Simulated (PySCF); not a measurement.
C4H6Cl2: NMR shielding calculation

The run: NMR shielding calculation of C4H6Cl2. Method and program: GIAO PBE0/pcSseg-0 NMR shielding, non-relativistic, gas phase (PySCF 2.14.0).

The geometry comes from this level: GFN2-xTB. Figures and captions count atoms from 1; the log counts them from 0 in places.

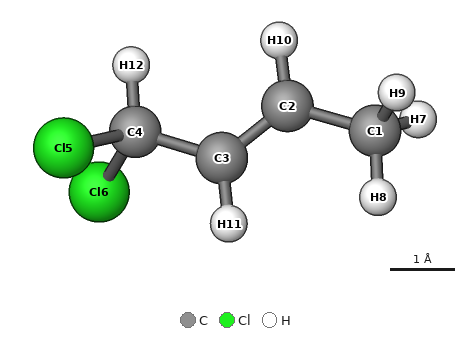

Fig. 1: The structure (ball-and-stick view, seen at a tilt; atoms are numbered from 1 in the order of the input). Bond lengths as drawn: C–C 1.33 to 1.49 Å, C–Cl 1.79 Å and C–H 1.08 to 1.09 Å.

### The input
```
{"job": {"kind": "nmr", "xc": "PBE0", "basis": "pcSseg-0", "pop": true}, "charge": 0, "multiplicity": 1}
C      1.993892     0.059345    -0.045557
C      0.572155    -0.213139    -0.388929
C     -0.461974     0.188024     0.336263
C     -1.869054    -0.095888    -0.027223
Cl    -2.772319     1.430441    -0.255172
Cl    -2.665187    -1.043742     1.263591
H      2.535701    -0.878801     0.069716
H      2.072098     0.629981     0.875461
H      2.472214     0.615784    -0.850899
H      0.408074    -0.778861    -1.297295
H     -0.320111     0.753414     1.245923
H     -1.964291    -0.667246    -0.951905
```

The first line tells a small driver script what to run in PySCF; the rest is the geometry in Å.

Run as:
```bash
OMP_NUM_THREADS=1 python <driver script> task.json out
```

### Output
```
coarse grid: 11312 points
cycle   1  E = -1074.3850740258  dE =  5.420e-01  |g| = 4.317e-01  |ddm| = 3.542e+00
cycle   2  E = -1074.3345604386  dE =  5.051e-02  |g| = 6.566e-01  |ddm| = 1.448e+00
cycle   3  E = -1074.4400237853  dE = -1.055e-01  |g| = 5.544e-02  |ddm| = 7.496e-01
cycle   4  E = -1074.4405425051  dE = -5.187e-04  |g| = 3.314e-02  |ddm| = 9.105e-02
cycle   5  E = -1074.4408089984  dE = -2.665e-04  |g| = 9.056e-03  |ddm| = 4.257e-02
cycle   6  E = -1074.4408294961  dE = -2.050e-05  |g| = 1.597e-03  |ddm| = 1.091e-02
cycle   7  E = -1074.4408302139  dE = -7.179e-07  |g| = 3.234e-04  |ddm| = 3.030e-03
final grid: 100560 points
cycle   8  E = -1074.5153795712  dE = -1.594e-05  |g| = 4.545e-03  |ddm| = 2.082e-02
cycle   9  E = -1074.5153784168  dE =  1.154e-06  |g| = 4.984e-03  |ddm| = 1.100e-02
cycle  10  E = -1074.5153849660  dE = -6.549e-06  |g| = 5.839e-04  |ddm| = 6.329e-03
cycle  11  E = -1074.5153850500  dE = -8.401e-08  |g| = 9.514e-05  |ddm| = 7.889e-04
cycle  12  E = -1074.5153850519  dE = -1.890e-09  |g| = 4.163e-05  |ddm| = 1.590e-04
cycle  13  E = -1074.5153850523  dE = -3.602e-10  |g| = 1.947e-05  |ddm| = 6.693e-05
```

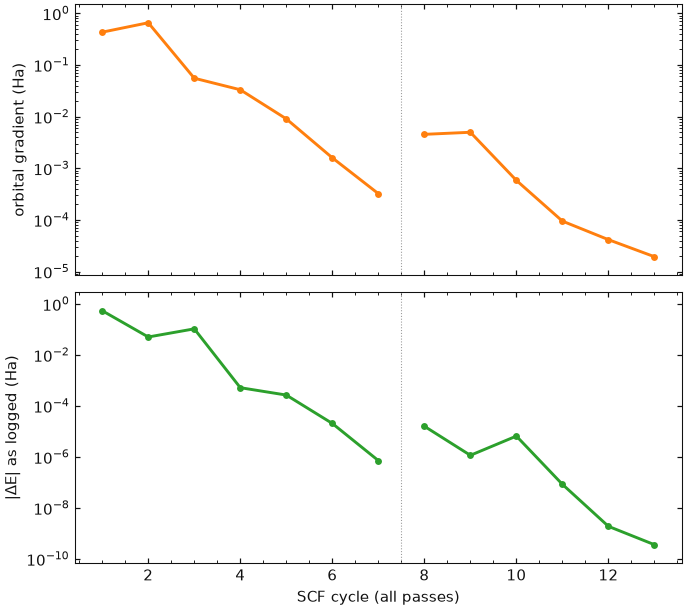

Fig. 2: Convergence of the self-consistent field: orbital gradient and size of the energy change against the SCF cycle. The dotted line marks the change from a coarse to the final integration grid. The first 7 cycles use a coarse grid, the final grid takes over at cycle 8, and the field converges after 13 cycles in all.

```
converged SCF energy = -1074.5153850523

GIAO shielding tensors (ppm)
atom      isotropic    diamagn.    paramagn.     s11        s22        s33       span
  0 C      172.734     246.240     -73.506    159.369    164.758    194.074     34.705
  1 C       55.168     259.498    -204.330    -50.914     50.598    165.820    216.734
  2 C       53.675     256.414    -202.738    -57.894     83.388    135.531    193.425
  3 C      105.802     247.524    -141.722     69.179    122.677    125.549     56.369
  4 Cl     684.642    1144.191    -459.548    390.683    655.496   1007.748    617.065
  5 Cl     684.347    1144.191    -459.844    390.017    655.167   1007.856    617.840
  6 H       31.247      28.065       3.182     27.164     29.105     37.474     10.310
  7 H       31.378      28.760       2.618     27.210     31.038     35.887      8.677
  8 H       31.248      28.066       3.182     27.167     29.103     37.474     10.307
  9 H       27.591      31.446      -3.855     25.574     25.744     31.455      5.881
 10 H       27.526      30.014      -2.487     24.768     26.307     31.504      6.736
 11 H       27.329      29.406      -2.077     23.997     26.777     31.213      7.216
```

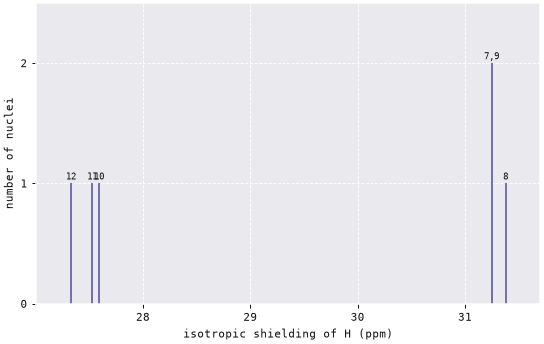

Fig. 3: Isotropic shieldings of the hydrogen nuclei in this fixed geometry, labelled by atom number; shielding grows to the right, so chemical shift grows to the left. The least shielded is H12 (27.3 ppm), the most shielded H8 (31.4 ppm).

### Key numbers

- outcome: converged
- total energy: −1074.515385 hartree
- HOMO: −7.94 eV
- LUMO: −0.58 eV
- dipole moment: 3.34 D
- isotropic shielding, C: 53.7 to 172.7 ppm
- isotropic shielding, Cl: 684.3 to 684.6 ppm
- isotropic shielding, H: 27.3 to 31.4 ppm
- hardware: 1 CPU thread, shared host
- wall time: 5.3 s
- peak memory: 0.45 GiB

### Remarks

Settings chosen away from the usual ones: PBE0/pcSseg-0.

Hardware used: one thread of Arm Neoverse V1. The machine was shared with other jobs.
